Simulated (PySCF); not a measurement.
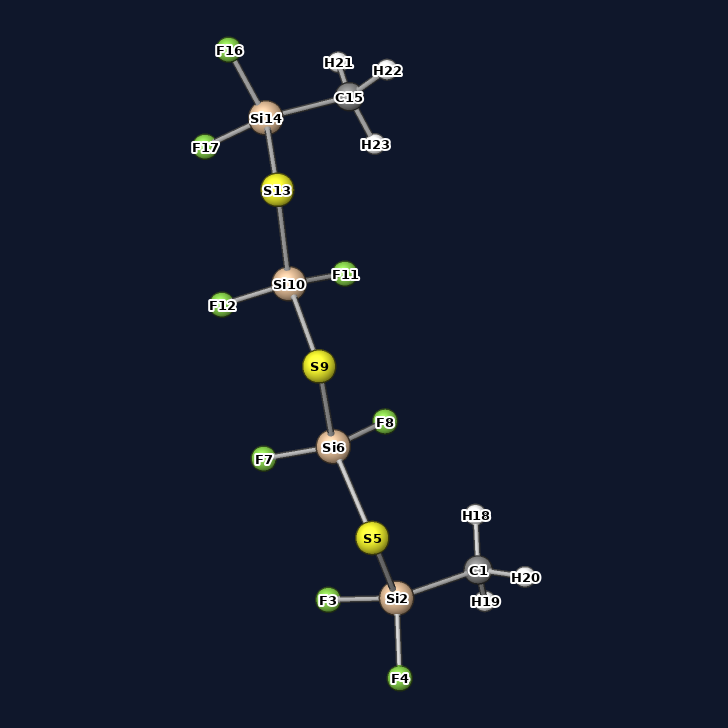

The questions are on Hirshfeld charges. Computed geometry: GFN2-xTB optimisation. No frequency run is at hand to confirm it as a minimum. Method: CAM-B3LYP/def2-SVP, gas phase (PySCF 2.14.0).

Give the Hirshfeld charges atom by atom.

| atom | value (e) |
| --- | --- |
| C1 | −0.20 |
| Si2 | 0.51 |
| F3 | −0.18 |
| F4 | −0.19 |
| S5 | −0.13 |
| Si6 | 0.44 |
| F7 | −0.18 |
| F8 | −0.18 |
| S9 | −0.11 |
| Si10 | 0.44 |
| F11 | −0.18 |
| F12 | −0.18 |
| S13 | −0.13 |
| Si14 | 0.51 |
| C15 | −0.20 |
| F16 | −0.19 |
| F17 | −0.18 |
| H18 | 0.05 |
| H19 | 0.06 |
| H20 | 0.06 |
| H21 | 0.06 |
| H22 | 0.06 |
| H23 | 0.05 |

The geometry is semi-empirical. Around Si such bond lengths and angles can be off by a tenth of an ångström or more and by several degrees, and values that hang on the shape move with them.

Cost: the PySCF run behind this (23 atoms in its input) needed 2.8 min of wall time on one thread of Arm Neoverse N1, with a peak memory of 0.6 GiB. The host was shared with other jobs, which can slow a run.
